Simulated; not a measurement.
**Grüneisen parameters and expansion of ZrB2 (P6/mmm)**

Which modes of ZrB2 drive its thermal expansion?

Program: an electronic-structure code. Level of theory: DFT PBEsol, scalar-relativistic, plane waves, PAW; PAW set soft_1. Results are calculated unless marked as measured.

## Step 1: The starting structure

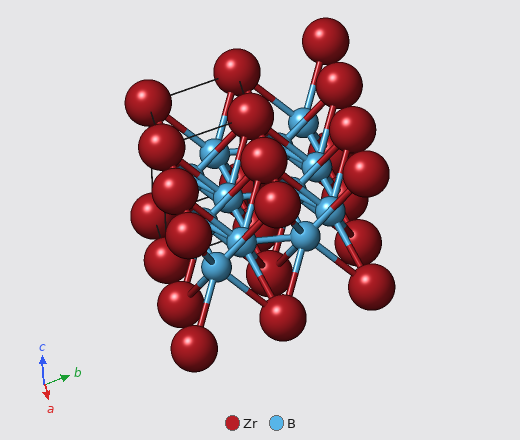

Start, viewed from a free direction; zirconium red, boron blue. 3×2×1 cells are drawn. Some periodic images of atoms are drawn too.

Structure file:

```cif
data_structure
_symmetry_space_group_name_H-M 'P 1'
_symmetry_Int_Tables_number 1
_cell_length_a 3.1700
_cell_length_b 3.1700
_cell_length_c 3.5330
_cell_angle_alpha 90.000
_cell_angle_beta 90.000
_cell_angle_gamma 120.000
_cell_volume 30.75
loop_
_atom_site_label
_atom_site_type_symbol
_atom_site_fract_x
_atom_site_fract_y
_atom_site_fract_z
_atom_site_occupancy
Zr1 Zr 0.00000 0.00000 0.00000 1
B2 B 0.33333 0.66667 0.50000 1
B3 B 0.66667 0.33333 0.50000 1
```

## Step 2: A first coarse run

A cheap single point shows whether the cell is a metal or an insulator and how far it is from rest; that sets the k-mesh and the occupations of what follows.

The input, input.yaml:

```yaml
crystal:
  lattice:
    - [3.17, 0.0, 0.0]
    - [-1.585, 2.74530053, 0.0]
    - [0.0, 0.0, 3.533]
  atoms:
    - { symbol: Zr, position: [0.0, 0.0, 0.0] }
    - { symbol: B, position: [0.3333333333, 0.6666666667, 0.5] }
    - { symbol: B, position: [0.6666666667, 0.3333333333, 0.5] }
kpoints:
  mp_grid: { grid: [6, 6, 6] }
hamiltonian:
  xc: pbesol
  pseudopotentials: { kind: paw, paw: { folder: soft_1 }, xc_functional: pbe }
scf:
  occupations: { method: gaussian, width: 0.1 }
  lower_state_search: "off"
output:
  forces: true
  stress: true
  eigenvalues: true
```

On the command line:

```
$ dft run input.yaml --threads 18 --pin off --max-ram 92160MiB --backend cuda --events-out ev --progress --plain --runs-dir out --max-vram 78GiB
```

Numbers of over 12 decimals in the logs are rounded to 6 here.

What it wrote:

```text
Engine: dft, aarch64-unknown-linux-gnu
Pseudopotentials: kind: paw
Pseudopotential: Zr, paw, valence charge 12, recommended cutoff 420 eV (normal), soft_1/Zr.paw
Pseudopotential: B, paw, valence charge 3, recommended cutoff 420 eV (normal), soft_1/B.paw
Functional definition: PBEsol
  exchange = pbesol_x
  correlation = pbesol_c
device memory: the entry about to start is reckoned to put 0.7 GiB on a device that reports 182.5 GiB free (of which the cap on the GPU budget leaves the run 78.0 GiB)
GPU FFT provider: cuFFT
GPU libraries: cuBLAS 13.8.1, cuFFT 12.4.0, cuSOLVER 12.3.2
GPU matrix products: emulated (plane waves: as basis.precision tells), large ones in fixed point in workspaces of 1.00 GiB
Crystal: 3 atoms, lattice volume = 30.746 Å³
Basis set: ecut = 420 eV, 575 PW (Γ), exchange–correlation on 48×48×48 points (8 copies of the dense FFT grid, shifted against one another)
Bands: 13, of which v1, the nominal top of the filled ones, is band 9 counted from 1 (8 counted from 0)
Symmetry: 24 space group operations
Space group: P6/mmm (ITA 191), of the structure as read, at distance tolerance 3.1e-5 Å
k-points: 28 of 216
Non-local potential: Zr, projectors of the file, l = 0: 3, l = 1: 2, l = 2: 2, l = 3: 1
Non-local potential: B, projectors of the file, l = 0: 2, l = 1: 2, l = 2: 1
PAW form: soft (Blöchl's): semilocal exchange-correlation on the pseudo side does not see the compensation charge
PAW frozen core: Zr, regenerated for the run's functional, and the local potential with it (the file was generated under x = pbe(κ = 0.804, μ = 0.219515), c = pbe(β = 0.066725))
PAW frozen core: B, regenerated for the run's functional, and the local potential with it (the file was generated under x = pbe(κ = 0.804, μ = 0.219515), c = pbe(β = 0.066725))
PAW one-centre angular grid: Zr, 590 points (default); XC on 64 Gauss nodes
PAW one-centre angular grid: B, 110 points (default); XC on 64 Gauss nodes
Initial density: superposition of atomic densities (chi_scale 0.1, normalization cell, long waves kept (reshape's long-wave potential 0.00 eV rms))
Initial wavefunctions: pseudopotential atomic-orbital guess
GPU buffer pool allocated for 13824 grid points (all kernels)
GPU transforms: local potential and band sums: pruned to the plane-wave sphere, on 24×24×24
Functional: x = pbesol(κ = 0.804, μ = 0.123457), c = pbesol(β = 0.046)
SCF iter   1: F=—  HF=-4437.664756 eV  |F-HF|=—  |Δ(HF+E_count)|=         —  Δρ=5.39e-2  dr2=1.64e0  ethr=3.10e-3  ⟨swp⟩=5.0  Hψ=1825  notcnv=0
preconditioner: auto → none  [insulator: Δε(μ)=0.231 eV  Ē_g=16.959 eV  σ=0.100 eV  W_gap=0.54  n_scr=8 (ndim 8)  ℏωp=26.8 eV  f_vac=0.000  D(μ)=1.36/eV (n_scr^D=8)  ε∞_Penn≈3.5]
SCF iter   2: F=—  HF=-4437.274881 eV  |F-HF|=—  |Δ(HF+E_count)|=   3.90e-1  Δρ=2.51e-2  dr2=3.44e-1  ethr=3.10e-3  ⟨swp⟩=2.7  Hψ=899  notcnv=0
SCF iter   3: F=—  HF=-4437.182820 eV  |F-HF|=—  |Δ(HF+E_count)|=   9.21e-2  Δρ=8.72e-3  dr2=1.26e-2  ethr=1.91e-3  ⟨swp⟩=2.0  Hψ=702  notcnv=0
SCF iter   4: F=—  HF=-4437.184706 eV  |F-HF|=—  |Δ(HF+E_count)|=   1.89e-3  Δρ=1.30e-3  dr2=3.43e-4  ethr=6.99e-5  ⟨swp⟩=2.6  Hψ=573  notcnv=0
SCF iter   5: F=—  HF=-4437.184807 eV  |F-HF|=—  |Δ(HF+E_count)|=   1.01e-4  Δρ=1.36e-4  dr2=3.40e-6  ethr=1.91e-6  ⟨swp⟩=2.4  Hψ=549  notcnv=0
SCF iter   6: F=—  HF=-4437.184804 eV  |F-HF|=—  |Δ(HF+E_count)|=   2.74e-6  Δρ=2.61e-5  dr2=1.82e-7  ethr=1.89e-8  ⟨swp⟩=2.0  Hψ=612  notcnv=0
SCF iter   7: F=-4437.184804 eV  HF=-4437.184804 eV  |F-HF|=1.61e-9  |Δ(HF+E_count)|=   2.54e-8  Δρ=4.39e-6  dr2=3.82e-9  ethr=5.56e-10  ⟨swp⟩=5.0  Hψ=2130  notcnv=0
SCF 1 converged in 7 iterations: F = -4437.184804 eV  dr2 = 3.82e-9
  greatest PAW one-centre occupation: 0.996 electrons in one spin orbital (limit 2), on the Zr atom at site 0 (counted from 0), in its partial waves of l = 0
SCF converged after 7 iterations
Free energy (F): -4437.184804 eV
Harris-Foulkes:  -4437.184804 eV  (|F-HF|=1.61e-9)
Internal energy: -4437.179727 eV  (E = F + TS)
E sigma→0 (E₀):  -4437.182266 eV
Entropy (-TS):   -0.005078 eV (-1.693 meV/atom)
Fermi energy:    15.270921 eV
--- Per-component energies (eV) ---
  E_band       = -26.725491
  E_kinetic    = 417.976400
  E_local      = -529.385222  (includes V_loc(G=0)·N_el)
  E_nonlocal   = 91.002583
  E_hartree    = 178.618764
  E_xc         = -221.496238
  E_vxc        = -262.901726  (∫ρ·V_xc dr)
  E_paw        = -3059.906528  (= ΣΔE_a)
  E_vpaw       = -100.654226  (= ΣTr[D̂ρ^β])
  E_aug_tail   = -0.000010  (compensation charges beyond the density's cutoff)
  E_ewald      = -1314.184620
  E_core_change = 0.195143  (= ΣΔE_core)
  E_smearing   = -0.005078  (= −TS)
  E_closure    = -0.000000  (closes the sum)
  Σ components = -4437.184804   (vs F -4437.184804, Δ=0.00e0)
--- Forces (eV/Å), atoms counted from 1 ---
  atom   1  Zr     0.00000000     0.00000000     0.00000000
  atom   2  B     -0.00000000     0.00000000     0.00000000
  atom   3  B      0.00000000     0.00000000     0.00000000
  max |Σ_I F_I| component: 1.85e-17 eV/Å
--- Stress (GPa, compression-positive) ---
       -3.061145       0.000000       0.000000
       -0.000000      -3.061145       0.000000
        0.000000       0.000000      -5.373153
  P = ⅓ Tr σ = -3.8318 GPa (-38.318 kbar)
--- Band table (eV; the first three rows and the last of 28) ---
  k-point 0: bands = [... 5 lower, 13.0347, 13.0347, 13.0404, 13.3321, 19.0450, 19.0450, 19.8574, 19.8574]
  k-point 1: bands = [... 5 lower, 11.3819, 13.2947, 13.2947, 14.8770, 17.6566, 17.6566, 19.0686, 19.0686]
  k-point 2: bands = [... 5 lower, 9.6184, 14.0239, 14.0239, 16.3992, 16.3992, 16.5379, 17.4856, 17.4856]
  k-point 27: bands = [... 5 lower, 6.9363, 10.7353, 12.9941, 12.9941, 19.7318, 21.7060, 21.7060, 22.2578]
```

Run time: 0.77 s. Hardware: 1 × NVIDIA GB200 with 18 threads of Arm Neoverse V2, shared host; peak memory 1.1 GiB.

In the SCF lines HF is the Harris–Foulkes energy and dr2 the Hartree energy of the density residual, in eV; the loop may stop once dr2 is under the threshold and the program's other checks hold. Hψ counts applications of the Hamiltonian.

Numbers from this step:

```yaml
pressure: -3.832 GPa
volume_per_atom: 10.25 Å³/atom
gap_on_the_k_mesh: 0 eV
```

The start is under -3.8 GPa at this level and looks like a metal on this mesh.

## Step 3: Relaxation

The vibrations must be taken about the equilibrium of this functional, not about the starting cell, so the structure is relaxed.

input.yaml: that of step 2 with these lines changed.

```diff
@@ -10,3 +10,3 @@
 kpoints:
-  mp_grid: { grid: [6, 6, 6] }
+  mp_grid: { grid: [15, 15, 12] }
 hamiltonian:
@@ -21 +21,6 @@
   eigenvalues: true
+relax:
+  adjacent_minimum: "off"
+  f_tol: 0.005
+  max_steps: 80
+  cell: { stress_tol: 0.05 }
```

What it wrote:

```text
[...]
Crystal: 3 atoms, lattice volume = 30.746 Å³
Basis set: ecut = 420 eV, 575 PW (Γ), exchange–correlation on 48×48×48 points (8 copies of the dense FFT grid, shifted against one another)
Bands: 13, of which v1, the nominal top of the filled ones, is band 9 counted from 1 (8 counted from 0)
Symmetry: 24 space group operations
[...]
k-points: 189 of 2700
[...]
SCF iter   1: F=—  HF=-4437.716447 eV  |F-HF|=—  |Δ(HF+E_count)|=         —  Δρ=5.36e-2  dr2=1.63e0  ethr=3.10e-3  ⟨swp⟩=5.0  Hψ=12114  notcnv=0
[...]
SCF iter   2: F=—  HF=-4437.342852 eV  |F-HF|=—  |Δ(HF+E_count)|=   3.74e-1  Δρ=2.69e-2  dr2=3.69e-1  ethr=3.10e-3  ⟨swp⟩=2.1  Hψ=4796  notcnv=0
[...]
SCF iter   6: F=-4437.236818 eV  HF=-4437.236818 eV  |F-HF|=1.15e-8  |Δ(HF+E_count)|=   2.22e-8  Δρ=9.45e-6  dr2=1.98e-8  ethr=5.56e-10  ⟨swp⟩=5.2  Hψ=13416  notcnv=0
SCF 1 converged in 6 iterations: F = -4437.236818 eV  dr2 = 1.98e-8
[...]
relax step   1: F+E_penalty+E_count = -4437.23681778 eV  Δ(F+E_penalty+E_count) = +0.000e0 eV  max|allowed force component| = 4.934e-17 eV/Å  Δτ_max = 0.0000 Å  P = -4.061 GPa  Ω = 30.746 Å³  (6 SCF iters, dr2 threshold 1.00e-7 eV, accepted)
[...]
Crystal: 3 atoms, lattice volume = 29.975 Å³
Basis set: ecut = 420 eV, 563 PW (Γ), exchange–correlation on 48×48×48 points (8 copies of the dense FFT grid, shifted against one another)
[...]
iter 1 solved again at ethr=2.30e-5 eV; its pass at ethr=3.10e-3 eV (dr2=4.14e-3 eV) is discarded
[...]
SCF iter   2: F=—  HF=-4437.240921 eV  |F-HF|=—  |Δ(HF+E_count)|=   8.60e-4  Δρ=1.11e-3  dr2=7.17e-4  ethr=2.10e-5  ⟨swp⟩=2.0  Hψ=3393  notcnv=0
[...]
SCF iter   5: F=-4437.240695 eV  HF=-4437.240695 eV  |F-HF|=3.33e-9  |Δ(HF+E_count)|=   2.45e-7  Δρ=6.87e-6  dr2=5.19e-9  ethr=1.51e-9  ⟨swp⟩=2.0  Hψ=9030  notcnv=0
SCF 2 converged in 5 iterations: F = -4437.240695 eV  dr2 = 5.19e-9
relax step   2: F+E_penalty+E_count = -4437.24069483 eV  Δ(F+E_penalty+E_count) = -3.877e-3 eV  max|allowed force component| = 1.480e-16 eV/Å  Δτ_max = 0.0000 Å  P = +2.077 GPa  Ω = 29.975 Å³  energy of the carried Pulay correction = +4.369e-4 eV  (5 SCF iters, dr2 threshold 3.00e-7 eV, accepted)
[...]
Crystal: 3 atoms, lattice volume = 30.216 Å³
[...]
SCF iter   6: F=-4437.243651 eV  HF=-4437.243651 eV  |F-HF|=9.09e-13  |Δ(HF+E_count)|=  1.09e-11  Δρ=6.40e-8  dr2=3.88e-13  ethr=1.00e-12  ⟨swp⟩=1.2  Hψ=7737  notcnv=0
SCF 3 converged in 6 iterations: F = -4437.243651 eV  dr2 = 3.88e-13
relax step   3: F+E_penalty+E_count = -4437.24365084 eV  Δ(F+E_penalty+E_count) = -2.956e-3 eV  max|allowed force component| = 2.899e-16 eV/Å  Δτ_max = 0.0000 Å  P = +0.180 GPa  Ω = 30.216 Å³  energy of the carried Pulay correction = +3.023e-4 eV  (6 SCF iters, dr2 threshold 3.00e-7 eV, accepted)
[...]
relax step   4: F+E_penalty+E_count = -4437.24377854 eV  Δ(F+E_penalty+E_count) = -1.277e-4 eV  max|allowed force component| = 2.344e-16 eV/Å  Δτ_max = 0.0000 Å  P = -0.057 GPa  Ω = 30.240 Å³  energy of the carried Pulay correction = +2.875e-4 eV  (6 SCF iters, dr2 threshold 3.00e-7 eV, accepted)
[...]
relax step   5: F+E_penalty+E_count = -4437.24378392 eV  Δ(F+E_penalty+E_count) = -5.377e-6 eV  max|allowed force component| = 1.974e-16 eV/Å  Δτ_max = 0.0000 Å  P = -0.000 GPa  Ω = 30.233 Å³  energy of the carried Pulay correction = +2.914e-4 eV  (7 SCF iters, dr2 threshold 1.33e-8 eV, accepted)
[...]
SCF iter   8: F=-4437.243507 eV  HF=-4437.243507 eV  |F-HF|=9.09e-13  |Δ(HF+E_count)|=  1.82e-12  Δρ=1.54e-10  dr2=3.60e-18  ethr=1.00e-12  ⟨swp⟩=2.0  Hψ=5941  notcnv=0
SCF 6 converged in 8 iterations: F = -4437.243507 eV  dr2 = 3.60e-18
relax step   6: F+E_penalty+E_count = -4437.24350707 eV  Δ(F+E_penalty+E_count) = +2.769e-4 eV  max|allowed force component| = 1.419e-16 eV/Å  Δτ_max = 0.0000 Å  P = -0.014 GPa  Ω = 30.233 Å³  stress off target by 1.68e-2 GPa  SCF on the basis re-selected at this cell (its energy is not comparable with the rows above)  (8 SCF iters)
basis re-selected at this cell: Δ(F+E_penalty+E_count) = +2.769e-4 eV, ΔP = -0.014 GPa vs the last step (what re-selecting the basis moved, of the pressure what is left beyond the Pulay correction that the steps carried, after the strain that the cell walked since its last selection, with what the two solves' SCF thresholds leave and, on support functions, any second-order correction that the steps lacked; it is no m [...]
SCF converged after 8 iterations
Free energy (F): -4437.243507 eV
[...]
Internal energy: -4437.242437 eV  (E = F + TS)
E sigma→0 (E₀):  -4437.242972 eV
Entropy (-TS):   -0.001071 eV (-0.357 meV/atom)
Fermi energy:    15.922305 eV
[...]
--- Stress (GPa, compression-positive) ---
       -0.012835       0.000000       0.000000
        0.000000      -0.012835       0.000000
        0.000000       0.000000      -0.016846
  P = ⅓ Tr σ = -0.0142 GPa (-0.142 kbar)
--- Band table (eV; the first three rows and the last of 189) ---
  k-point 0: bands = [... 5 lower, 13.2596, 13.2596, 13.2827, 13.6430, 19.3998, 19.3998, 20.2313, 20.2313]
  k-point 1: bands = [... 5 lower, 12.5597, 13.3265, 13.3265, 14.3331, 18.8253, 18.8253, 20.0077, 20.0077]
  k-point 2: bands = [... 5 lower, 11.6495, 13.5251, 13.5251, 15.1691, 17.9628, 17.9628, 19.4177, 19.4177]
  k-point 188: bands = [... 5 lower, 7.1429, 11.0105, 13.2584, 13.2584, 20.1300, 22.1538, 22.1538, 22.6733]
--- Relaxed structure (5 steps of the walk, 5 accepted, 1 SCFs on fresh bases) ---
  F+E_penalty+E_count = -4437.24350707 eV   max|allowed force component| = 1.419e-16 eV/Å   (the final SCF, on the basis selected at the relaxed cell)
  cell:  # Å, volume = 30.2331 Å³
    - [3.154887, 0.0, 0.0]
    - [-1.577444, 2.732212, 0.0]
    - [0.0, 0.0, 3.507391]
  atoms:
    - { symbol: Zr, position: [0, 0.0, 0.0] }
    - { symbol: B, position: [0.333333, 0.666667, 0.5] }
    - { symbol: B, position: [0.666667, 0.333333, 0.5] }
```

Run time: 4.2 s. Hardware: 1 × NVIDIA GB200 with 18 threads; peak memory 1.1 GiB.

The steps of the relaxation:

```csv
step,energy less that of the first step (eV),largest force component (eV/Å),pressure (GPa),volume (Å³)
1,0.0000,0.0000,-4.06,30.75
2,-0.0039,0.0000,2.08,29.98
3,-0.0068,0.0000,0.18,30.22
4,-0.0070,0.0000,-0.06,30.24
5,-0.0070,0.0000,0.00,30.23
6*,-0.0067,0.0000,-0.01,30.23
```

Relaxation steps marked * repeat the geometry before them on a plane-wave basis chosen anew for their cell, so energy and pressure can jump there.

The run keeps the 24 symmetry operations that it works with, so distortions that break them were not tested.

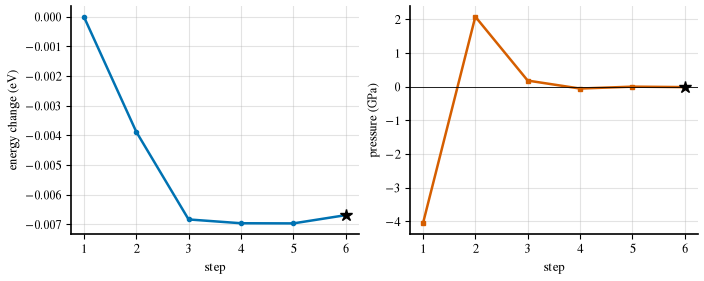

Energy and pressure along the relaxation. Stars mark steps on a basis chosen anew.

```csv
"conventional cell, symmetrised",before,after,change
a (Å),3.170,3.155,-0.5 %
b (Å),3.170,3.155,-0.5 %
c (Å),3.533,3.507,-0.7 %
volume (Å³/atom),10.25,10.08,-1.7 %
```

The relaxed structure:

```cif
data_structure
_symmetry_space_group_name_H-M 'P 1'
_symmetry_Int_Tables_number 1
_cell_length_a 3.1549
_cell_length_b 3.1549
_cell_length_c 3.5074
_cell_angle_alpha 90.000
_cell_angle_beta 90.000
_cell_angle_gamma 120.000
_cell_volume 30.23
loop_
_atom_site_label
_atom_site_type_symbol
_atom_site_fract_x
_atom_site_fract_y
_atom_site_fract_z
_atom_site_occupancy
Zr1 Zr 0.00000 0.00000 0.00000 1
B2 B 0.33333 0.66667 0.50000 1
B3 B 0.66667 0.33333 0.50000 1
```

This step gave:

| Item | Value |
| --- | --- |
| pressure | -0.01417 GPa |
| volume per atom | 10.08 Å³/atom |

The relaxation ends with a pressure of -0.01 GPa.

## Step 4: Tight relaxation

The thresholds are tightened for a last relaxation ahead of the phonons, and where mesh or smearing change with them the cell follows.

input.yaml, the sections that differ from step 3:

```yaml
crystal:
  lattice:
    - [3.1548871776, 0.0, 0.0]
    - [-1.5774435888, 2.7322124419, 0.0]
    - [0.0, 0.0, 3.5073905914]
  atoms:
    - { symbol: Zr, position: [0.0, 0.0, 0.0] }
    - { symbol: B, position: [0.3333333333, 0.6666666667, 0.5] }
    - { symbol: B, position: [0.6666666667, 0.3333333333, 0.5] }
scf:
  occupations: { method: methfessel_paxton, width: 0.2 }
  lower_state_search: "off"
relax:
  adjacent_minimum: "off"
  f_tol: 0.001
  max_steps: 60
  cell: { stress_tol: 0.01 }
# kpoints, hamiltonian, output: as in step 3
```

What it wrote:

```text
[...]
GPU FFT provider: cuFFT
GPU libraries: cuBLAS 13.8.1, cuFFT 12.4.0, cuSOLVER 12.3.2
[...]
Crystal: 3 atoms, lattice volume = 30.233 Å³
Basis set: ecut = 420 eV, 563 PW (Γ), exchange–correlation on 48×48×48 points (8 copies of the dense FFT grid, shifted against one another)
[...]
k-point 188: bands = [... 5 lower, 7.1441, 11.0116, 13.2599, 13.2599, 20.1312, 22.1556, 22.1556, 22.6750]
--- Relaxed structure (2 steps of the walk, 2 accepted, 1 SCFs on fresh bases) ---
[...]
cell:  # Å, volume = 30.2306 Å³
    - [3.154737, 0.0, 0.0]
    - [-1.577369, 2.732083, 0]
    - [0.0, 0, 3.507434]
  atoms:
    - { symbol: Zr, position: [0, 0, 0] }
    - { symbol: B, position: [0.333333, 0.666667, 0.5] }
    - { symbol: B, position: [0.666667, 0.333333, 0.5] }
[key lines of the parts left out:]
SCF converged after 5 iterations
Free energy (F): -4437.242805 eV
Fermi energy:    15.918435 eV
P = ⅓ Tr σ = 0.0021 GPa (0.021 kbar)
```

Run time: 2.6 s. Hardware: 1 × NVIDIA GB200 with 18 threads; peak memory 1.1 GiB.

Little changed from the start: no atom moved by 0.005 Å and no cell edge by 0.1 %.

This step gave:

```
pressure : 0.002124 GPa
```

The residual pressure is 0.0021 GPa, small enough for phonons.

(Part 1 of 4 ends here.)

[Logs are printed without paths, hosts, clocks, repeated set-up lines and the standing remarks that a program may print on its own settings, such as how far it seeks lower states.]

[Hosts, paths, dates, database ids (printed as entryN), source tags and the programs' standing remarks are cut or masked in the printed files.]

[A step with changed settings may run another functional than the one named; its input shows which.]

[Of the runs on displaced cells, only some may be shown.]
